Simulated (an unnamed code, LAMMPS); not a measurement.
# Amorphous 86SiO2-14P2O5 (mol %) (100 atoms): geometry optimisation, part 3 of 4

How does amorphous 86SiO2-14P2O5 (mol %) (100 atoms) relax, and what do bonds, charges and levels look like afterwards?

unnamed code; Kohn-Sham DFT, PBE, PAW (set soft_2), plane waves.

The cell: 24 Si, 8 P and 68 O. The quench rate of 50 K/ps far exceeds what a furnace or splat quench reaches. The starting topology of bonds comes from the classical model. Sampling is at Γ alone, for a cell whose shortest periodic width is 11 Å.

So far. Step 4 (Cell and atoms relaxed): The relaxation changed the energy by -58.2 meV/atom, and atoms moved by 0.30 Å r.m.s., 0.86 Å at most.

### Step 6. Single point at the relaxed geometry

One more single point at the end of the walk gives the fuller output and checks the residual forces.

Contents of input.yaml:

```yaml
crystal:
  lattice:
    - [11.20198, 0.03087, -0.11257]
    - [0.03087, 11.1476, -0.02202]
    - [-0.11257, -0.02202, 11.25805]
  atoms:
    - { symbol: Si, position: [0.74132, 0.44296, 0.49634] }
    - { symbol: Si, position: [0.54407, 0.94494, 0.153] }
    - { symbol: Si, position: [0.47926, 0.56662, 0.5109] }
    - { symbol: Si, position: [0.91517, 0.6244, 0.61498] }
    - { symbol: Si, position: [0.73205, 0.86595, 0.34363] }
    - { symbol: Si, position: [0.04217, 0.51876, 0.84841] }
    - { symbol: Si, position: [0.85285, 0.51908, 0.06011] }
    - { symbol: Si, position: [0.05691, 0.96154, 0.2] }
    - { symbol: Si, position: [0.38554, 0.85088, 0.94129] }
    - { symbol: Si, position: [0.52383, 0.70845, 0.74552] }
    - { symbol: Si, position: [0.92723, 0.09829, 0.98099] }
    - { symbol: Si, position: [0.32122, 0.96403, 0.27572] }
    - { symbol: Si, position: [0.38879, 0.68292, 0.28445] }
    - { symbol: Si, position: [0.68425, 0.28931, 0.7139] }
    - { symbol: Si, position: [0.14239, 0.54955, 0.32267] }
    - { symbol: Si, position: [0.85547, 0.06203, 0.73756] }
    - { symbol: Si, position: [0.73, 0.83289, 0.62343] }
    - { symbol: Si, position: [0.61966, 0.49351, 0.9068] }
    - { symbol: Si, position: [0.40932, 0.50785, 0.08219] }
    - { symbol: Si, position: [0.29571, 0.07705, 0.80714] }
    - { symbol: Si, position: [0.78962, 0.31827, 0.24199] }
    - { symbol: Si, position: [0.23807, 0.32916, 0.19931] }
    - { symbol: Si, position: [0.26848, 0.17651, 0.43981] }
    - { symbol: Si, position: [0.14188, 0.27078, 0.93582] }
    - { symbol: P, position: [0.48383, 0.14013, 0.61007] }
    - { symbol: P, position: [0.12203, 0.79675, 0.53006] }
    - { symbol: P, position: [0.89037, 0.09365, 0.35734] }
    - { symbol: P, position: [0.93525, 0.71315, 0.23522] }
    - { symbol: P, position: [0.24162, 0.43763, 0.53854] }
    - { symbol: P, position: [0.09594, 0.04143, 0.62892] }
    - { symbol: P, position: [0.20142, 0.65503, 0.99383] }
    - { symbol: P, position: [0.66945, 0.16879, 0.06023] }
    - { symbol: O, position: [0.46319, 0.63444, 0.63637] }
    - { symbol: O, position: [0.0148, 0.20013, 0.9319] }
    - { symbol: O, position: [0.7987, 0.95416, 0.66225] }
    - { symbol: O, position: [0.29939, 0.03214, 0.39941] }
    - { symbol: O, position: [0.64953, 0.03869, 0.11145] }
    - { symbol: O, position: [0.42626, 0.77522, 0.82761] }
    - { symbol: O, position: [0.99959, 0.82446, 0.19009] }
    - { symbol: O, position: [0.00997, 0.61971, 0.3044] }
    - { symbol: O, position: [0.70237, 0.83882, 0.47944] }
    - { symbol: O, position: [0.40205, 0.09442, 0.71418] }
    - { symbol: O, position: [0.15707, 0.11916, 0.53867] }
    - { symbol: O, position: [0.24589, 0.19984, 0.86373] }
    - { symbol: O, position: [0.15026, 0.52321, 0.46598] }
    - { symbol: O, position: [0.60844, 0.81431, 0.696] }
    - { symbol: O, position: [0.56541, 0.0483, 0.56378] }
    - { symbol: O, position: [0.62026, 0.85977, 0.24919] }
    - { symbol: O, position: [0.04632, 0.92159, 0.58067] }
    - { symbol: O, position: [0.5479, 0.25179, 0.67182] }
    - { symbol: O, position: [0.3967, 0.20106, 0.51803] }
    - { symbol: O, position: [0.01266, 0.03444, 0.31931] }
    - { symbol: O, position: [0.36912, 0.8256, 0.27652] }
    - { symbol: O, position: [0.79454, 0.99621, 0.31639] }
    - { symbol: O, position: [0.59684, 0.6137, 0.8293] }
    - { symbol: O, position: [0.37235, 0.46765, 0.48925] }
    - { symbol: O, position: [0.88747, 0.01082, 0.8715] }
    - { symbol: O, position: [0.23221, 0.45401, 0.66736] }
    - { symbol: O, position: [0.99213, 0.02262, 0.08549] }
    - { symbol: O, position: [0.18251, 0.27738, 0.07469] }
    - { symbol: O, position: [0.12229, 0.64322, 0.09613] }
    - { symbol: O, position: [0.76783, 0.17638, 0.75464] }
    - { symbol: O, position: [0.75247, 0.34464, 0.60102] }
    - { symbol: O, position: [0.30308, 0.5573, 0.98955] }
    - { symbol: O, position: [0.26379, 0.22242, 0.29466] }
    - { symbol: O, position: [0.1313, 0.63685, 0.87171] }
    - { symbol: O, position: [0.18327, 0.01165, 0.73486] }
    - { symbol: O, position: [0.43556, 0.02504, 0.20628] }
    - { symbol: O, position: [0.87797, 0.20136, 0.26635] }
    - { symbol: O, position: [0.47383, 0.65862, 0.39967] }
    - { symbol: O, position: [0.86173, 0.41125, 0.1581] }
    - { symbol: O, position: [0.12825, 0.81578, 0.39904] }
    - { symbol: O, position: [0.26557, 0.78064, 0.99072] }
    - { symbol: O, position: [0.97019, 0.54315, 0.72436] }
    - { symbol: O, position: [0.94438, 0.5104, 0.95392] }
    - { symbol: O, position: [0.26022, 0.62119, 0.29255] }
    - { symbol: O, position: [0.80668, 0.16736, 0.02834] }
    - { symbol: O, position: [0.49356, 0.86302, 0.04147] }
    [... 16 atom lines left out ...]
    - { symbol: O, position: [0.19913, 0.96643, 0.19027] }
    - { symbol: O, position: [0.98717, 0.10676, 0.6854] }
    - { symbol: O, position: [0.21035, 0.31446, 0.48262] }
    - { symbol: O, position: [0.22667, 0.77638, 0.609] }
    - { symbol: O, position: [0.87198, 0.65095, 0.12882] }
    - { symbol: O, position: [0.66891, 0.38886, 0.81881] }
kpoints:
  mp_grid: { grid: [1, 1, 1] }
hamiltonian:
  xc: pbe
scf:
  occupations: { method: fermi_dirac, width: 0.025 }
output:
  forces: true
  stress: true
  populations: true
  dos:
    method: { smearing: { sigma: 0.08 } }
    de: 0.05
    projected: { site_lists: { O: [O], P: [P], Si: [Si] } }
  eigenvalues: true
  write_density: true
  write_potential: true
  volumetric_format: npy
```

On the command line:

```bash
$ dft run input.yaml --threads 4 --pin off --max-ram 8192MiB --backend cpu --events-out ev --progress --plain --runs-dir out
```

Numbers of over 12 decimals in the logs are rounded to 6 here.

What it wrote:

```text
[...]
Crystal: 100 atoms, lattice volume = 1405.694 Å³
Basis set: ecut = 420 eV, 27507 PW (Γ), exchange–correlation on 150×150×160 points (8 copies of the dense FFT grid, shifted against one another)
Bands: 372, of which v1, the nominal top of the filled ones, is band 272 counted from 1 (271 counted from 0)
Symmetry: 1 space group operations
[...]
k-points: 1
[...]
SCF iter   1: F=—  HF=-59973.604392 eV  |F-HF|=—  |Δ(HF+E_count)|=         —  Δρ=2.56e-3  dr2=1.28e-1  ethr=1.77e-3  ⟨swp⟩=7.0  Hψ=1953  notcnv=0  defer=68
[...]
SCF iter   9: F=-59973.584182 eV  HF=-59973.584182 eV  |F-HF|=3.43e-8  |Δ(HF+E_count)|=   7.28e-8  Δρ=2.41e-6  dr2=7.51e-8  ethr=1.84e-11  ⟨swp⟩=25.0  Hψ=4074  notcnv=0
SCF 1 converged in 9 iterations: F = -59973.584182 eV  dr2 = 7.51e-8
[...]
WARN: The input density's exchange-correlation potential varies sharply where the density is thin. Do not read a vacuum level from v_tot or v_xc, or from such a field of the output density. On a cell that repeats whose density bears no net charge and no dipole along the vacuum's axis use v_es (v_loc + v_h of the components); [...]
SCF converged after 9 iterations
Free energy (F): -59973.584182 eV
[...]
Internal energy: -59973.584182 eV  (E = F + TS)
E sigma→0 (E₀):  -59973.584182 eV
Fermi energy:    4.974083 eV
[...]
--- Forces (eV/Å), atoms counted from 1 ---
  atom   1  Si     0.00195820     0.00014084    -0.00614264
  atom   2  Si     0.00279375    -0.00561811    -0.00629934
  atom   3  Si     0.00598290     0.00223785    -0.00403867
  atom   4  Si    -0.00377197    -0.00788100     0.00338173
  atom   5  Si     0.00010007    -0.00424135     0.00605486
  atom   6  Si    -0.00614050    -0.00134023     0.00567468
  atom   7  Si    -0.00650106    -0.00628676     0.00686251
  atom   8  Si    -0.00497600    -0.00067094    -0.00114875
  atom   9  Si     0.00607155     0.00737490     0.00104410
  atom  10  Si    -0.00065401    -0.00121906     0.00129936
  atom  11  Si    -0.00138760     0.00143317     0.00199343
  atom  12  Si     0.00356930     0.00201288    -0.00128714
  atom  13  Si     0.00844830    -0.00822999     0.00025549
  atom  14  Si     0.00124292    -0.00105090     0.00053696
[...]
atom  99  O     -0.00168149     0.00531549    -0.00033932
  atom 100  O     -0.00128033     0.00197288    -0.00185079
  max |Σ_I F_I| component: 4.53e-5 eV/Å
--- Stress (GPa, compression-positive) ---
       -0.008294       0.003718      -0.001217
        0.003720      -0.013670       0.002921
       -0.001216       0.002922      -0.009121
  P = ⅓ Tr σ = -0.0104 GPa (-0.104 kbar)
--- Band table (eV) ---
[...]
--- Löwdin populations: 100 sites ---
  site symbol       q [e]
     0     Si      2.1917
     1     Si      2.2084
     2     Si      2.1955
[...]
99      O      6.7804
  spilling = 0.015113 (of n_electrons = 544.000000)
```

It took 26 s on 4 threads of Arm Neoverse V1, shared host; peak memory 1.7 GiB.

The program notes that the exchange-correlation potential is rough where the density is thin.

Read from the output:

```yaml
free_energy: -59973.5842 eV
free_energy_per_atom: -599.7358 eV/atom
scf_cycles: 9
pressure: -0.01036 GPa
r_m_s_force_component: 0.00361 eV/Å
longest_force: 0.0141 eV/Å
fermi_energy: 4.974 eV
spacing_of_highest_filled_and_lowest_empty_level: 3.937 eV
spilling_of_the_projection: 0.01511
```

Löwdin charges by element and coordination (they lack the spilled electrons, 0.082 e an atom on average):

| element | coordination | atoms | mean charge (e) | spread | least | most |
| --- | --- | --- | --- | --- | --- | --- |
| O | all | 68 | -0.773 | 0.0226 | -0.852 | -0.711 |
| O | 1 | 7 | -0.803 | 0.0258 | -0.852 | -0.775 |
| O | 2 | 61 | -0.770 | 0.0194 | -0.800 | -0.711 |
| P | all | 8 | 2.20 | 0.0509 | 2.11 | 2.29 |
| Si | all | 24 | 1.80 | 0.0171 | 1.74 | 1.82 |
| Si | 4 | 23 | 1.80 | 0.0113 | 1.78 | 1.82 |
| Si | 5 | 1 | 1.74 | 0 | 1.74 | 1.74 |

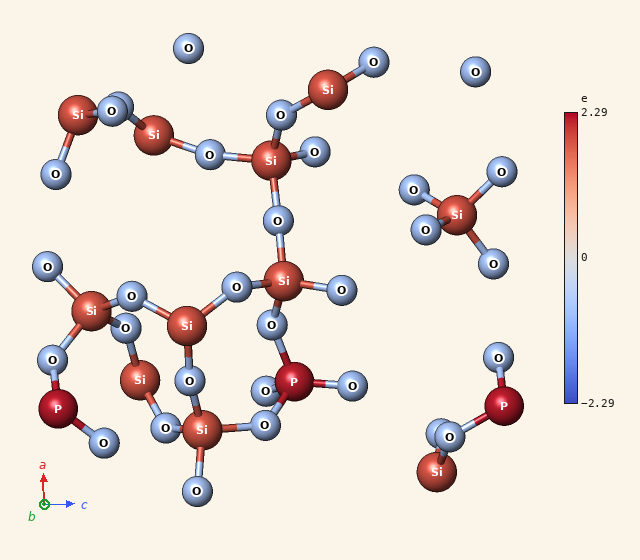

Atoms coloured by Löwdin charge. Drawn is a slice 4 Å thick, seen along the normal of the ac plane. Bonds to atoms that aren't drawn are left out.

Density of states as counts of states in windows of 1 eV (from the Fermi level), total and the larger projections:

| from (eV) | to (eV) | total | O p | Si p | O s |
| --- | --- | --- | --- | --- | --- |
| -18 | -15 | 0.0 | 0.0 | 0.0 | 0.0 |
| -15 | -14 | 2.0 | 1.2 | 0.1 | 0.2 |
| -14 | -13 | 6.9 | 4.2 | 0.3 | 0.6 |
| -13 | -12 | 15.2 | 9.8 | 0.5 | 0.8 |
| -12 | -11 | 15.8 | 10.7 | 1.0 | 0.8 |
| -11 | -10 | 23.8 | 16.8 | 2.3 | 0.8 |
| -10 | -9 | 30.1 | 22.6 | 4.6 | 0.5 |
| -9 | -8 | 29.2 | 22.7 | 5.0 | 0.4 |
| -8 | -7 | 25.4 | 20.4 | 1.4 | 1.8 |
| -7 | -6 | 57.5 | 49.5 | 3.1 | 2.4 |
| -6 | -5 | 78.3 | 71.7 | 2.4 | 1.7 |
| -5 | -4 | 70.4 | 66.5 | 1.2 | 1.0 |
| -4 | -3 | 39.8 | 38.0 | 0.3 | 0.3 |
| -3 | -2 | 12.0 | 11.3 | 0.0 | 0.1 |
| -2 | -1 | 1.6 | 1.6 | 0.0 | 0.0 |
| -1 | 1 | 0.0 | 0.0 | 0.0 | 0.0 |
| 1 | 2 | 1.1 | 0.0 | 0.0 | 0.3 |
| 2 | 3 | 0.9 | 0.0 | 0.0 | 0.2 |
| 3 | 4 | 13.6 | 1.3 | 2.7 | 2.8 |
| 4 | 5 | 27.3 | 2.8 | 8.5 | 4.3 |

Between -25 and -18 eV lie 136 more states.

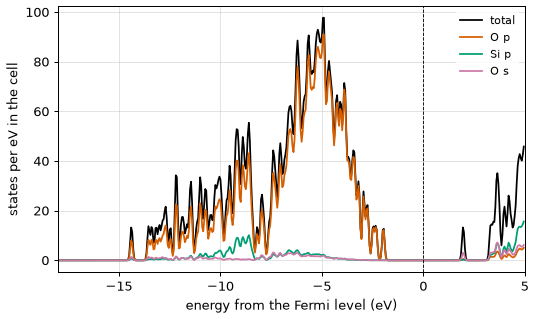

Total and projected density of states, with the broadening of the input.

The levels nearest the highest filled one (over half full), pooled over k-points and spins:

| level less the highest filled one (eV) | occupation |
| --- | --- |
| -0.972 | 2 |
| -0.828 | 2 |
| -0.756 | 2 |
| -0.506 | 2 |
| -0.355 | 2 |
| 0 | 2 |
| 3.94 | 0 |
| 5.28 | 0 |
| 5.42 | 0 |
| 5.56 | 0 |
| 5.59 | 0 |
| 5.65 | 0 |

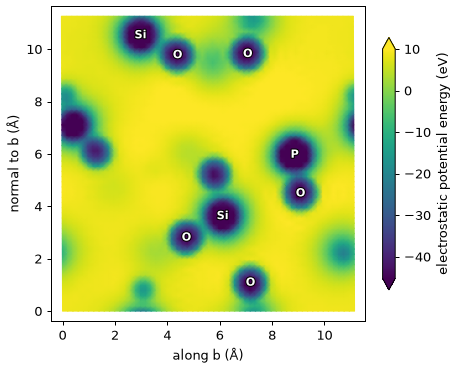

Electrostatic potential energy in the bc plane at fractional x = 0.128, with atoms of Si and P and O within 0.2 Å of it. With pseudopotentials it is smooth inside the atoms' cores, unlike the true potential.

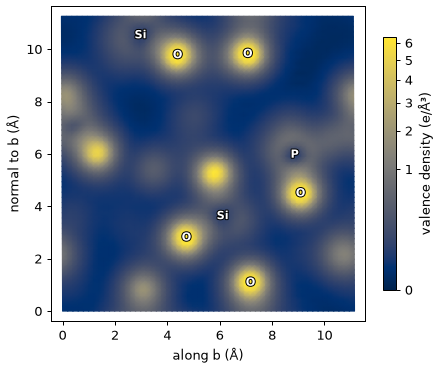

Valence density in the bc plane at fractional x = 0.128, with atoms of Si and P and O within 0.2 Å of it. It is the smooth field of the valence electrons, not physical close to the nuclei. The colour scale is stretched toward low values.

Mean Löwdin charges: O -0.77, P +2.20, Si +1.80 e (they miss 1.5 % of the electrons, so they add up to more than the cell's charge).

The surroundings of O98, which has 1 bonded neighbour where the commonest count for O is 2, nearest first, numbered as they follow in the input and with coordinates relative to it.

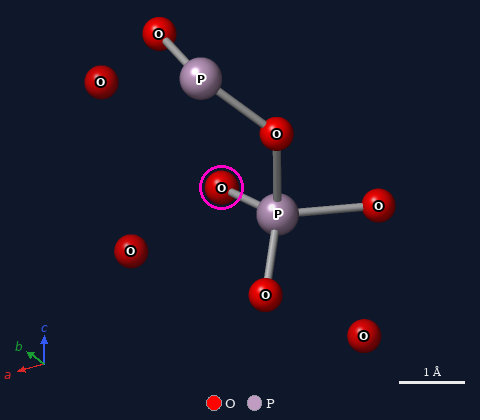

The atoms of the table, within 3.4 Å (arrows a, b, c point along x, y, z); some may hide others; the central atom is ringed.

| atom | x | y | z | distance (Å) | bonds | Löwdin charge (e) |
| --- | --- | --- | --- | --- | --- | --- |
| O98 | 0.00 | 0.00 | 0.00 | 0.00 | 1 | -0.81 |
| P26 | -1.16 | 0.23 | -0.88 | 1.47 | 4 | 2.11 |
| O84 | -2.38 | -0.79 | -0.61 | 2.58 | 2 | -0.78 |
| O49 | -2.01 | 1.61 | -0.30 | 2.60 | 2 | -0.74 |
| O72 | -1.08 | 0.44 | -2.35 | 2.63 | 1 | -0.85 |
| O67 | -0.49 | 2.62 | 1.42 | 3.02 | 2 | -0.75 |
| O33 | 2.64 | -1.58 | 0.28 | 3.09 | 2 | -0.77 |
| O38 | 2.21 | -0.01 | 2.44 | 3.29 | 2 | -0.78 |
| P30 | -1.46 | 2.95 | 0.23 | 3.30 | 4 | 2.25 |
| O45 | -0.85 | -2.82 | -1.60 | 3.35 | 2 | -0.75 |

The column of bonds counts only the pairs O-Si within 2.12 Å, O-P within 2.08 Å; other neighbours, such as metal atoms beside each other in a compound, aren't counted, and periodic images can show an atom twice.

(Continued in part 4 of 4.)

[Logs are printed without paths, hosts, clocks, repeated set-up lines and the standing remarks that a program may print on its own settings, such as how far it seeks lower states.]

[Hosts, paths, dates, database ids (printed as entryN), source tags and the programs' standing remarks are cut or masked in the printed files.]
